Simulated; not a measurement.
# F-GeGe-F chair monolayer: how its atoms lie

F-GeGe-F chair monolayer; a = 4.245 Å in the plane. This is the relaxed structure, by PBE with D3(BJ) dispersion.

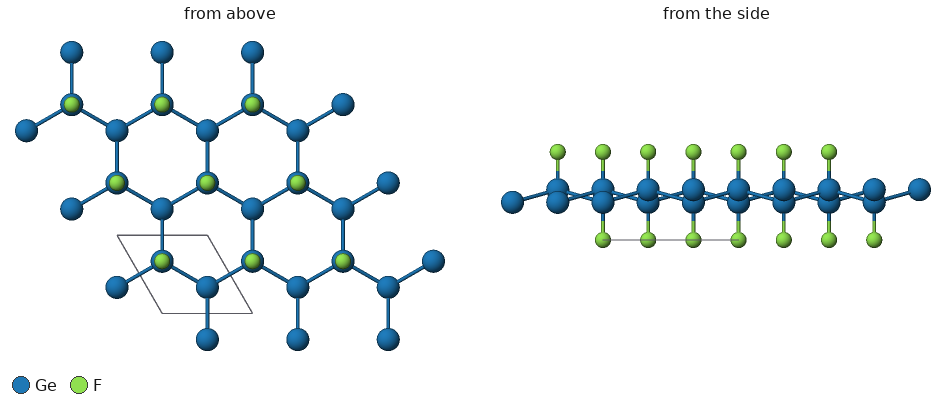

From bottom to top the planes hold F, Ge, Ge, F, and the layer measures 4.13 Å from the lowest to the highest nuclei. Each Ge has three Ge and one F neighbours, 1.77–2.52 Å away, at the corners of a distorted tetrahedron.

Cost of the run (cell relaxation, PBE-D3(BJ), GeF, 4 atoms, k-mesh 12×12×1, cutoff 420 eV): 3.7 min of wall time on 2 threads of Intel Xeon at 2.50GHz (Skylake/Cascade Lake), shared host.
